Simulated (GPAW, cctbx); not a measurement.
# Where the spherical-atom model fails for CsPbF₃

CsPbF₃ in the cubic space group Pm3̄m, a = 4.862 Å. X-ray intensities were simulated from a PBE density from GPAW (a 550 eV cutoff and 4 × 4 × 4 k-points), with known thermal motion and noise (60,000 counts for the strongest reflection, and 1.5 % on top), and then refined in cctbx with spherical atoms, as is usual. The goodness of fit tells how far the misfit exceeds the noise, for three ranges of the data; d is the spacing of the reflecting planes.

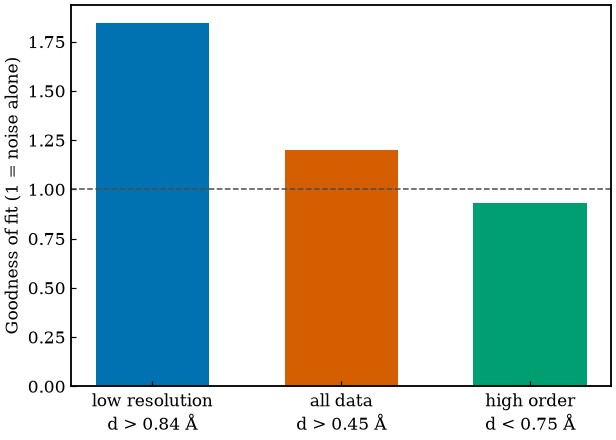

With the low-resolution data alone the goodness of fit is 1.8, with the high-order data 0.9. Electrons moved by bonding scatter mostly to low angles, and spherical atoms can't follow them there. In all three fits the displacement parameters stay within 5 % or three standard uncertainties of the true ones.

| data | unique reflections | goodness of fit | R1 (%) |
| --- | --- | --- | --- |
| low resolution | 36 | 1.85 | 0.26 |
| all data | 172 | 1.20 | 0.22 |
| high order | 123 | 0.93 | 0.20 |

Whether CsPbF₃ takes this structure at room conditions isn't tested here.

What the underlying runs cost (CsPbF3), on shared hosts:

| program | run | level | atoms | k-mesh | cutoff | hardware | runs | wall time |
| --- | --- | --- | --- | --- | --- | --- | --- | --- |
| GPAW | SCF and density | PBE | 5 | 4×4×4 | 550 eV | 4 MPI ranks of Intel Xeon Platinum 8488C (Sapphire Rapids) | 1 | 8.1 s |
| cctbx | simulated reflections | – | – | – | – | 1 thread of Intel Xeon Platinum 8488C (Sapphire Rapids) | 1 | 0.24 s |
| cctbx | refinement | – | – | – | – | 1 thread of Intel Xeon Platinum 8488C (Sapphire Rapids) | 3 | 0.34 to 0.38 s each |

Each time is that of one step. Some steps read the files of earlier runs, which need not all be listed here.
